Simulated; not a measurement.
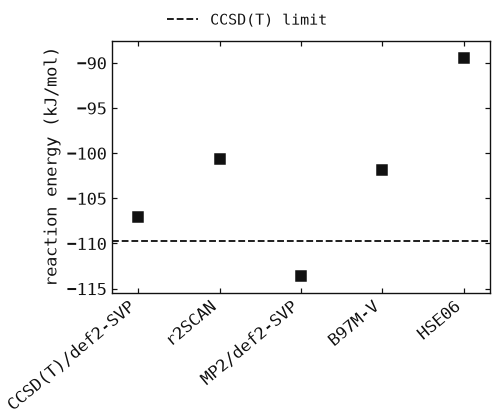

Electronic reaction energy of CH₇FOSi₂ (C[Si](O)(F)[SiH3]) + SiHOBr (O[Si]Br) [singlet] → Si₂H₃OBr ([SiH3]O[Si]Br) [singlet] + CH₅FOSi (C[SiH](O)F) (SMILES in brackets) at several levels (functionals in def2-TZVPP unless a basis is named), isolated molecules at PBE0-D4 triple-zeta geometries, minima by their frequencies, no zero-point or thermal terms. The line is frozen-core CCSD(T) at the basis limit (MP2 extrapolated from triple and quadruple zeta, plus CCSD(T) less MP2 in a smaller set). No dispersion term is added to r2SCAN and HSE06. The distance of CCSD(T)/def2-SVP and MP2/def2-SVP to the limit includes basis error.

### Which level comes closest to the line (CCSD(T) limit), and which misses most?

Closest CCSD(T)/def2-SVP (−107.0 kJ/mol), against −109.8 kJ/mol; farthest HSE06 (−89.5 kJ/mol).

### Give the values.

```
           level  kJ/mol  less CCSD(T) limit
CCSD(T)/def2-SVP  −107.0                 2.7
          r2SCAN  −100.6                 9.2
    MP2/def2-SVP  −113.6                −3.8
          B97M-V  −101.8                 7.9
           HSE06   −89.5                20.3
   CCSD(T) limit  −109.8                 0.0
```

Known limits of this run: no scalar relativity up to krypton; outer-core shells are correlated without core-valence functions, which makes the correlated values less sure; one conformer of each flexible molecule.
